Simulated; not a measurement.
# C₂H₂F₂OS: geometry optimisation

The task: find the minimum of C₂H₂F₂OS nearest to the start.

Computed with an electronic-structure code. Level: RKS PBE-D4/def2-SVPD.

## Step 1: Where the work starts

8 atoms, charge 0, spin multiplicity 1.

Atoms are counted from 1 here; the program's logs count them from 0.

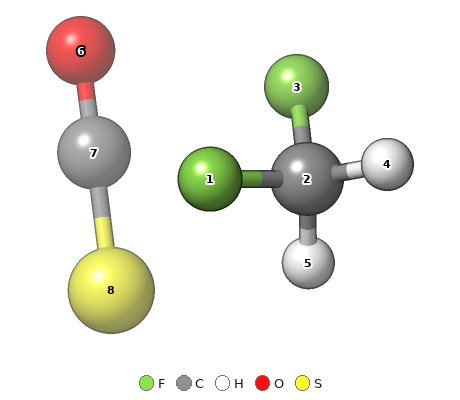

The starting geometry (fluorine green, carbon grey, hydrogen white, oxygen red, sulfur yellow); atoms are numbered from 1 in the order of the file.

Geometry (Å):

```xyz
8

F     1.2006    0.4683   -1.4221
C     0.0103   -0.2094   -1.4216
F    -0.9100    0.5226   -0.7137
H    -0.3458   -0.3044   -2.4675
H     0.1554   -1.1812   -0.9072
O    -0.6476    1.3819    2.4486
C    -0.1015    0.3540    2.3213
S     0.6386   -1.0317    2.1622
```

## Step 2: Relaxation

Contents of input.yaml:

```yaml
crystal:
  periodic: [false, false, false]
  atoms:
    - { symbol: F, position_ang: [1.20057, 0.468315, -1.422131] }
    - { symbol: C, position_ang: [0.010326, -0.209432, -1.421637] }
    - { symbol: F, position_ang: [-0.910043, 0.522582, -0.713746] }
    - { symbol: H, position_ang: [-0.345765, -0.30435, -2.467542] }
    - { symbol: H, position_ang: [0.155391, -1.18121, -0.907151] }
    - { symbol: O, position_ang: [-0.647574, 1.381867, 2.448637] }
    - { symbol: C, position_ang: [-0.101468, 0.353968, 2.321324] }
    - { symbol: S, position_ang: [0.638563, -1.03174, 2.162246] }
basis:
  gaussian: { orbitals: def2-SVPD }
hamiltonian:
  xc: pbe
  dispersion: d4
output:
  forces: true
relax:
  f_tol: 0.003
  max_steps: 120
```

Launch:

```sh
> dft run input.yaml --threads 1 --pin off --max-ram 2560MiB --backend cpu --events-out ev --progress --plain --runs-dir out
```

The program printed:

```text
Warning: RAYON_NUM_THREADS=1 ignored (pool sized by the plan → 1); use --threads N
The last accepted step is kept in <dir> (removed where the run ends without a failure and the disk answers)
Engine: dft, x86_64-unknown-linux-gnu
Functional definition: PBE
  parameter kappa = 0.804
  parameter beta = 0.06672455060314922
  exchange = pbe_x(kappa = kappa, mu = beta*pi^2/3)
  correlation = pbe_c(beta = beta)
1291 factors; their error is unknown
mean field evaluation 1: about -20392.0798 eV, gradient 5.8e1 eV
mean field evaluation 2: about -20342.4863 eV, gradient 1.5e2 eV
mean field evaluation 4: about -20398.1934 eV, gradient 1.7e1 eV
mean field evaluation 8: about -20398.8655 eV, gradient 2.3e-1 eV
mean field evaluation 16: about -20398.8059 eV, gradient 7.3e-4 eV
mean field -20398.80594501 eV, -749.6422916720 hartree, gradient 4.3e-5 eV, S^2 0.000000; 0 other end points of the search recorded, 0 dependent functions left out
the calculation of the forces begins
reference -20398.80600258 eV, -749.6422937875 hartree; 28, 28 occupied and 124, 124 virtual orbitals, 1291 factors
relax step   1: F+E_penalty+E_count = -20398.94015805 eV  Δ(F+E_penalty+E_count) = +0.000e0 eV  max|allowed force component| = 1.899e-2 eV/Å  Δτ_max = 0.0000 Å  (30 SCF iters, accepted)
these checks for a lower state are left out or cut short: starts, cluster_reference, orbital_swaps, neighbouring_geometries, increment
1291 factors; their error is unknown
mean field -20398.80592165 eV, -749.6422908134 hartree, gradient 1.8e-5 eV, S^2 0.000000; 0 other end points of the search recorded, 0 dependent functions left out
the calculation of the forces begins
reference -20398.80597921 eV, -749.6422929287 hartree; 28, 28 occupied and 124, 124 virtual orbitals, 1291 factors
relax step   2: F+E_penalty+E_count = -20398.94018781 eV  Δ(F+E_penalty+E_count) = -2.976e-5 eV  max|allowed force component| = 1.544e-2 eV/Å  Δτ_max = 0.0040 Å  (35 SCF iters, accepted)
these checks for a lower state are left out or cut short: starts, cluster_reference, orbital_swaps, neighbouring_geometries, increment
1291 factors; their error is unknown
mean field evaluation 32: about -20398.8057 eV, gradient 1.9e-5 eV
mean field -20398.80574184 eV, -749.6422842054 hartree, gradient 1.9e-5 eV, S^2 0.000000; 0 other end points of the search recorded, 0 dependent functions left out
the calculation of the forces begins
reference -20398.80579939 eV, -749.6422863203 hartree; 28, 28 occupied and 124, 124 virtual orbitals, 1291 factors
relax step   3: F+E_penalty+E_count = -20398.94032716 eV  Δ(F+E_penalty+E_count) = -1.394e-4 eV  max|allowed force component| = 1.789e-2 eV/Å  Δτ_max = 0.0346 Å  (33 SCF iters, accepted)
these checks for a lower state are left out or cut short: starts, cluster_reference, orbital_swaps, neighbouring_geometries, increment
1291 factors; their error is unknown
mean field -20398.80541578 eV, -749.6422722230 hartree, gradient 2.0e-5 eV, S^2 0.000000; 0 other end points of the search recorded, 0 dependent functions left out
the calculation of the forces begins
reference -20398.80547332 eV, -749.6422743377 hartree; 28, 28 occupied and 124, 124 virtual orbitals, 1291 factors
relax step   4: F+E_penalty+E_count = -20398.94043813 eV  Δ(F+E_penalty+E_count) = -1.110e-4 eV  max|allowed force component| = 4.563e-2 eV/Å  Δτ_max = 0.0564 Å  (32 SCF iters, accepted)
these checks for a lower state are left out or cut short: starts, cluster_reference, orbital_swaps, neighbouring_geometries, increment
1291 factors; their error is unknown
mean field -20398.80529798 eV, -749.6422678940 hartree, gradient 1.9e-5 eV, S^2 0.000000; 0 other end points of the search recorded, 0 dependent functions left out
the calculation of the forces begins
reference -20398.80535551 eV, -749.6422700081 hartree; 28, 28 occupied and 124, 124 virtual orbitals, 1291 factors
relax step   5: F+E_penalty+E_count = -20398.94056235 eV  Δ(F+E_penalty+E_count) = -1.242e-4 eV  max|allowed force component| = 3.840e-2 eV/Å  Δτ_max = 0.0183 Å  (33 SCF iters, accepted)
these checks for a lower state are left out or cut short: starts, cluster_reference, orbital_swaps, neighbouring_geometries, increment
1291 factors; their error is unknown
mean field -20398.79952056 eV, -749.6420555778 hartree, gradient 1.9e-5 eV, S^2 0.000000; 0 other end points of the search recorded, 0 dependent functions left out
the calculation of the forces begins
reference -20398.79957811 eV, -749.6420576925 hartree; 28, 28 occupied and 124, 124 virtual orbitals, 1291 factors
relax step   6: F+E_penalty+E_count = -20398.93552458 eV  Δ(F+E_penalty+E_count) = +5.038e-3 eV  max|allowed force component| = 5.372e-1 eV/Å  Δτ_max = 0.1669 Å  (39 SCF iters, rejected (line search))
these checks for a lower state are left out or cut short: starts, cluster_reference, orbital_swaps, neighbouring_geometries, increment
1291 factors; their error is unknown
mean field -20398.80550747 eV, -749.6422755926 hartree, gradient 1.9e-5 eV, S^2 0.000000; 0 other end points of the search recorded, 0 dependent functions left out
the calculation of the forces begins
reference -20398.80556502 eV, -749.6422777074 hartree; 28, 28 occupied and 124, 124 virtual orbitals, 1291 factors
relax step   7: F+E_penalty+E_count = -20398.94076586 eV  Δ(F+E_penalty+E_count) = -2.035e-4 eV  max|allowed force component| = 2.186e-2 eV/Å  Δτ_max = 0.0184 Å  (33 SCF iters, accepted)
these checks for a lower state are left out or cut short: starts, cluster_reference, orbital_swaps, neighbouring_geometries, increment
1291 factors; their error is unknown
mean field evaluation 64: about -20398.8640 eV, gradient 1.6e-1 eV
mean field -20398.80464475 eV, -749.6422438883 hartree, gradient 1.0e-5 eV, S^2 0.000000; 0 other end points of the search recorded, 0 dependent functions left out
the calculation of the forces begins
reference -20398.80470225 eV, -749.6422460012 hartree; 28, 28 occupied and 124, 124 virtual orbitals, 1291 factors
relax step   8: F+E_penalty+E_count = -20398.94114964 eV  Δ(F+E_penalty+E_count) = -3.838e-4 eV  max|allowed force component| = 8.075e-2 eV/Å  Δτ_max = 0.0815 Å  (32 SCF iters, accepted)
these checks for a lower state are left out or cut short: starts, cluster_reference, orbital_swaps, neighbouring_geometries, increment
1291 factors; their error is unknown
mean field -20398.80526163 eV, -749.6422665580 hartree, gradient 1.9e-5 eV, S^2 0.000000; 0 other end points of the search recorded, 0 dependent functions left out
the calculation of the forces begins
reference -20398.80531919 eV, -749.6422686732 hartree; 28, 28 occupied and 124, 124 virtual orbitals, 1291 factors
relax step   9: F+E_penalty+E_count = -20398.94121502 eV  Δ(F+E_penalty+E_count) = -6.539e-5 eV  max|allowed force component| = 1.421e-1 eV/Å  Δτ_max = 0.0447 Å  (32 SCF iters, accepted)
these checks for a lower state are left out or cut short: starts, cluster_reference, orbital_swaps, neighbouring_geometries, increment
1291 factors; their error is unknown
mean field -20398.80489399 eV, -749.6422530475 hartree, gradient 2.0e-5 eV, S^2 0.000000; 0 other end points of the search recorded, 0 dependent functions left out
the calculation of the forces begins
reference -20398.80495146 eV, -749.6422551595 hartree; 28, 28 occupied and 124, 124 virtual orbitals, 1291 factors
relax step  10: F+E_penalty+E_count = -20398.94175392 eV  Δ(F+E_penalty+E_count) = -5.389e-4 eV  max|allowed force component| = 1.041e-1 eV/Å  Δτ_max = 0.0189 Å  (33 SCF iters, accepted)
these checks for a lower state are left out or cut short: starts, cluster_reference, orbital_swaps, neighbouring_geometries, increment
1291 factors; their error is unknown
mean field -20398.80495072 eV, -749.6422551323 hartree, gradient 1.8e-5 eV, S^2 0.000000; 0 other end points of the search recorded, 0 dependent functions left out
the calculation of the forces begins
reference -20398.80500810 eV, -749.6422572411 hartree; 28, 28 occupied and 124, 124 virtual orbitals, 1291 factors
relax step  11: F+E_penalty+E_count = -20398.94239618 eV  Δ(F+E_penalty+E_count) = -6.423e-4 eV  max|allowed force component| = 3.990e-2 eV/Å  Δτ_max = 0.0467 Å  (32 SCF iters, accepted)
these checks for a lower state are left out or cut short: starts, cluster_reference, orbital_swaps, neighbouring_geometries, increment
1291 factors; their error is unknown
mean field evaluation 96: about -20398.7971 eV, gradient 5.8e-4 eV
mean field -20398.79710147 eV, -749.6419666776 hartree, gradient 2.0e-5 eV, S^2 0.000000; 0 other end points of the search recorded, 0 dependent functions left out
the calculation of the forces begins
reference -20398.79715837 eV, -749.6419687688 hartree; 28, 28 occupied and 124, 124 virtual orbitals, 1291 factors
relax step  12: F+E_penalty+E_count = -20398.93707254 eV  Δ(F+E_penalty+E_count) = +5.324e-3 eV  max|allowed force component| = 4.326e-1 eV/Å  Δτ_max = 0.1930 Å  (39 SCF iters, rejected (line search))
these checks for a lower state are left out or cut short: starts, cluster_reference, orbital_swaps, neighbouring_geometries, increment
1291 factors; their error is unknown
mean field -20398.80495177 eV, -749.6422551709 hartree, gradient 7.1e-5 eV, S^2 0.000000; 0 other end points of the search recorded, 0 dependent functions left out
the calculation of the forces begins
reference -20398.80500915 eV, -749.6422572796 hartree; 28, 28 occupied and 124, 124 virtual orbitals, 1291 factors
relax step  13: F+E_penalty+E_count = -20398.94239099 eV  Δ(F+E_penalty+E_count) = +5.193e-6 eV  max|allowed force component| = 3.627e-2 eV/Å  Δτ_max = 0.0005 Å  (22 SCF iters, rejected (line search))
these checks for a lower state are left out or cut short: starts, cluster_reference, orbital_swaps, neighbouring_geometries, increment
1291 factors; their error is unknown
mean field -20398.80496144 eV, -749.6422555263 hartree, gradient 2.8e-5 eV, S^2 0.000000; 0 other end points of the search recorded, 0 dependent functions left out
the calculation of the forces begins
reference -20398.80501882 eV, -749.6422576350 hartree; 28, 28 occupied and 124, 124 virtual orbitals, 1291 factors
relax step  14: F+E_penalty+E_count = -20398.94241179 eV  Δ(F+E_penalty+E_count) = -1.561e-5 eV  max|allowed force component| = 1.661e-2 eV/Å  Δτ_max = 0.0003 Å  (22 SCF iters, accepted)
these checks for a lower state are left out or cut short: starts, cluster_reference, orbital_swaps, neighbouring_geometries, increment
1291 factors; their error is unknown
mean field -20398.80520294 eV, -749.6422644014 hartree, gradient 1.9e-5 eV, S^2 0.000000; 0 other end points of the search recorded, 0 dependent functions left out
the calculation of the forces begins
reference -20398.80526033 eV, -749.6422665105 hartree; 28, 28 occupied and 124, 124 virtual orbitals, 1291 factors
relax step  15: F+E_penalty+E_count = -20398.94250176 eV  Δ(F+E_penalty+E_count) = -8.997e-5 eV  max|allowed force component| = 2.164e-2 eV/Å  Δτ_max = 0.0125 Å  (34 SCF iters, accepted)
these checks for a lower state are left out or cut short: starts, cluster_reference, orbital_swaps, neighbouring_geometries, increment
1291 factors; their error is unknown
mean field -20398.80483870 eV, -749.6422510155 hartree, gradient 2.0e-5 eV, S^2 0.000000; 0 other end points of the search recorded, 0 dependent functions left out
the calculation of the forces begins
reference -20398.80489587 eV, -749.6422531165 hartree; 28, 28 occupied and 124, 124 virtual orbitals, 1291 factors
relax step  16: F+E_penalty+E_count = -20398.94300398 eV  Δ(F+E_penalty+E_count) = -5.022e-4 eV  max|allowed force component| = 1.037e-1 eV/Å  Δτ_max = 0.1158 Å  (32 SCF iters, accepted)
these checks for a lower state are left out or cut short: starts, cluster_reference, orbital_swaps, neighbouring_geometries, increment
1291 factors; their error is unknown
mean field -20398.80500112 eV, -749.6422569844 hartree, gradient 1.9e-5 eV, S^2 0.000000; 0 other end points of the search recorded, 0 dependent functions left out
the calculation of the forces begins
reference -20398.80505822 eV, -749.6422590827 hartree; 28, 28 occupied and 124, 124 virtual orbitals, 1291 factors
relax step  17: F+E_penalty+E_count = -20398.94368070 eV  Δ(F+E_penalty+E_count) = -6.767e-4 eV  max|allowed force component| = 4.505e-2 eV/Å  Δτ_max = 0.0219 Å  (33 SCF iters, accepted)
these checks for a lower state are left out or cut short: starts, cluster_reference, orbital_swaps, neighbouring_geometries, increment
1291 factors; their error is unknown
mean field evaluation 128: about -20398.7668 eV, gradient 8.3e0 eV
mean field -20398.80449474 eV, -749.6422383756 hartree, gradient 7.9e-6 eV, S^2 0.000000; 0 other end points of the search recorded, 0 dependent functions left out
the calculation of the forces begins
reference -20398.80455165 eV, -749.6422404668 hartree; 28, 28 occupied and 124, 124 virtual orbitals, 1291 factors
relax step  18: F+E_penalty+E_count = -20398.94422228 eV  Δ(F+E_penalty+E_count) = -5.416e-4 eV  max|allowed force component| = 5.561e-2 eV/Å  Δτ_max = 0.0715 Å  (33 SCF iters, accepted)
these checks for a lower state are left out or cut short: starts, cluster_reference, orbital_swaps, neighbouring_geometries, increment
1291 factors; their error is unknown
mean field -20398.80462318 eV, -749.6422430957 hartree, gradient 2.3e-5 eV, S^2 0.000000; 0 other end points of the search recorded, 0 dependent functions left out
the calculation of the forces begins
reference -20398.80467999 eV, -749.6422451830 hartree; 28, 28 occupied and 124, 124 virtual orbitals, 1291 factors
relax step  19: F+E_penalty+E_count = -20398.94447124 eV  Δ(F+E_penalty+E_count) = -2.490e-4 eV  max|allowed force component| = 7.902e-2 eV/Å  Δτ_max = 0.0463 Å  (32 SCF iters, accepted)
these checks for a lower state are left out or cut short: starts, cluster_reference, orbital_swaps, neighbouring_geometries, increment
1291 factors; their error is unknown
mean field -20398.80462631 eV, -749.6422432105 hartree, gradient 2.1e-5 eV, S^2 0.000000; 0 other end points of the search recorded, 0 dependent functions left out
the calculation of the forces begins
reference -20398.80468307 eV, -749.6422452965 hartree; 28, 28 occupied and 124, 124 virtual orbitals, 1291 factors
relax step  20: F+E_penalty+E_count = -20398.94458936 eV  Δ(F+E_penalty+E_count) = -1.181e-4 eV  max|allowed force component| = 2.901e-2 eV/Å  Δτ_max = 0.0123 Å  (33 SCF iters, accepted)
these checks for a lower state are left out or cut short: starts, cluster_reference, orbital_swaps, neighbouring_geometries, increment
1291 factors; their error is unknown
mean field -20398.80518992 eV, -749.6422639228 hartree, gradient 2.2e-5 eV, S^2 0.000000; 0 other end points of the search recorded, 0 dependent functions left out
the calculation of the forces begins
reference -20398.80524672 eV, -749.6422660102 hartree; 28, 28 occupied and 124, 124 virtual orbitals, 1291 factors
relax step  21: F+E_penalty+E_count = -20398.94460384 eV  Δ(F+E_penalty+E_count) = -1.449e-5 eV  max|allowed force component| = 1.155e-2 eV/Å  Δτ_max = 0.0128 Å  (34 SCF iters, accepted)
these checks for a lower state are left out or cut short: starts, cluster_reference, orbital_swaps, neighbouring_geometries, increment
1291 factors; their error is unknown
mean field evaluation 160: about -20398.8049 eV, gradient 5.9e-4 eV
mean field -20398.80485494 eV, -749.6422516126 hartree, gradient 2.1e-5 eV, S^2 0.000000; 0 other end points of the search recorded, 0 dependent functions left out
the calculation of the forces begins
reference -20398.80491170 eV, -749.6422536985 hartree; 28, 28 occupied and 124, 124 virtual orbitals, 1291 factors
relax step  22: F+E_penalty+E_count = -20398.94462207 eV  Δ(F+E_penalty+E_count) = -1.823e-5 eV  max|allowed force component| = 5.584e-3 eV/Å  Δτ_max = 0.0074 Å  (34 SCF iters, accepted)
these checks for a lower state are left out or cut short: starts, cluster_reference, orbital_swaps, neighbouring_geometries, increment
1291 factors; their error is unknown
mean field -20398.80484315 eV, -749.6422511793 hartree, gradient 2.1e-5 eV, S^2 0.000000; 0 other end points of the search recorded, 0 dependent functions left out
the calculation of the forces begins
reference -20398.80489991 eV, -749.6422532652 hartree; 28, 28 occupied and 124, 124 virtual orbitals, 1291 factors
relax step  23: F+E_penalty+E_count = -20398.94462393 eV  Δ(F+E_penalty+E_count) = -1.860e-6 eV  max|allowed force component| = 4.183e-3 eV/Å  Δτ_max = 0.0023 Å  (35 SCF iters, accepted)
these checks for a lower state are left out or cut short: starts, cluster_reference, orbital_swaps, neighbouring_geometries, increment
1291 factors; their error is unknown
mean field -20398.80486033 eV, -749.6422518107 hartree, gradient 2.1e-5 eV, S^2 0.000000; 0 other end points of the search recorded, 0 dependent functions left out
the calculation of the forces begins
reference -20398.80491710 eV, -749.6422538967 hartree; 28, 28 occupied and 124, 124 virtual orbitals, 1291 factors
relax step  24: F+E_penalty+E_count = -20398.94462498 eV  Δ(F+E_penalty+E_count) = -1.056e-6 eV  max|allowed force component| = 2.243e-3 eV/Å  Δτ_max = 0.0018 Å  (35 SCF iters, accepted)
1291 factors; their error is unknown
mean field evaluation 192: about -20398.8049 eV, gradient 7.5e-3 eV
mean field -20398.80486033 eV, -749.6422518107 hartree, gradient 2.2e-5 eV, S^2 0.000000; 1 other end points of the search recorded, 0 dependent functions left out
the calculation of the forces begins
reference -20398.80491710 eV, -749.6422538967 hartree; 28, 28 occupied and 124, 124 virtual orbitals, 1291 factors
Total energy: -20398.94468175 eV, -749.6473901529 hartree
Atom 0 at     0.920606     0.683399    -0.961456 Å, force    -0.000362    -0.000279    -0.000278 eV/Å
Atom 1 at    -0.032941    -0.212480    -1.371671 Å, force     0.000220     0.000359    -0.000146 eV/Å
Atom 2 at    -1.237920     0.152226    -0.828449 Å, force     0.000250    -0.000095    -0.000064 eV/Å
Atom 3 at    -0.113532    -0.161604    -2.476228 Å, force     0.000049     0.000119     0.000288 eV/Å
Atom 4 at     0.237916    -1.216705    -0.987149 Å, force    -0.000156    -0.000052     0.000155 eV/Å
Atom 5 at    -0.235709     1.521017     2.202096 Å, force    -0.000650    -0.000789    -0.001311 eV/Å
Atom 6 at     0.042544     0.383723     2.202832 Å, force     0.001005     0.001553     0.002243 eV/Å
Atom 7 at     0.419034    -1.149576     2.220024 Å, force    -0.000356    -0.000816    -0.000887 eV/Å
Dipole moment:     0.087563    -0.417064    -0.241235 e Å
```

It took 3 min on 1 thread of Intel Xeon at 2.70GHz, shared host; peak memory 0.2 GiB.

Energy and force along the way: (the energy doesn't fall at every step)

```tsv
step	energy from step 1 (eV)	largest force component (eV/Å)
1	0.0000	0.0190
2	0.0000	0.0154
3	-0.0002	0.0179
4	-0.0003	0.0456
5	-0.0004	0.0384
6	0.0046	0.5372
7	-0.0006	0.0219
8	-0.0010	0.0808
9	-0.0011	0.1421
10	-0.0016	0.1041
11	-0.0022	0.0399
12	0.0031	0.4326
13	-0.0022	0.0363
14	-0.0023	0.0166
15	-0.0023	0.0216
16	-0.0028	0.1037
17	-0.0035	0.0450
18	-0.0041	0.0556
19	-0.0043	0.0790
20	-0.0044	0.0290
21	-0.0044	0.0116
22	-0.0045	0.0056
23	-0.0045	0.0042
24	-0.0045	0.0022
```

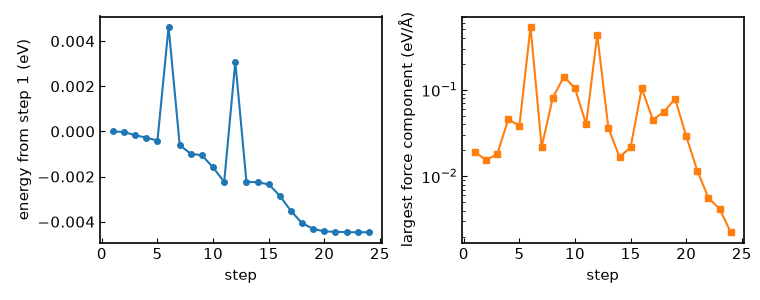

Energy and force, step by step.

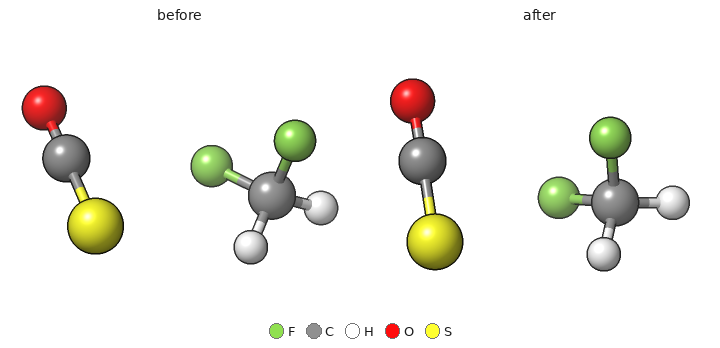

The geometry before (left) and after (right).

Bonds that changed most:

```tsv
bond	before (Å)	after (Å)	change (Å)
F1–C2	1.370	1.371	+0.001
C2–F3	1.373	1.371	-0.001
C2–H4	1.109	1.109	-0.000
C2–H5	1.109	1.109	-0.000
O6–C7	1.171	1.171	-0.000
C7–S8	1.579	1.579	-0.000
```

## Step 3: Outcome

```
             quantity      value
        energy gained  0.0045 eV
root mean square move    0.360 Å
        dipole moment     2.35 D
```

Bond lengths: F1–C2 1.371 Å, C2–F3 1.371 Å, C2–H4 1.109 Å, C2–H5 1.109 Å, O6–C7 1.171 Å, C7–S8 1.579 Å. Angles: F1–C2–F3 108.6°, F1–C2–H4 108.6°, F1–C2–H5 108.5°, F3–C2–H4 108.6°, F3–C2–H5 108.6°, H4–C2–H5 113.9°, O6–C7–S8 179.4°. No frequencies were computed here.
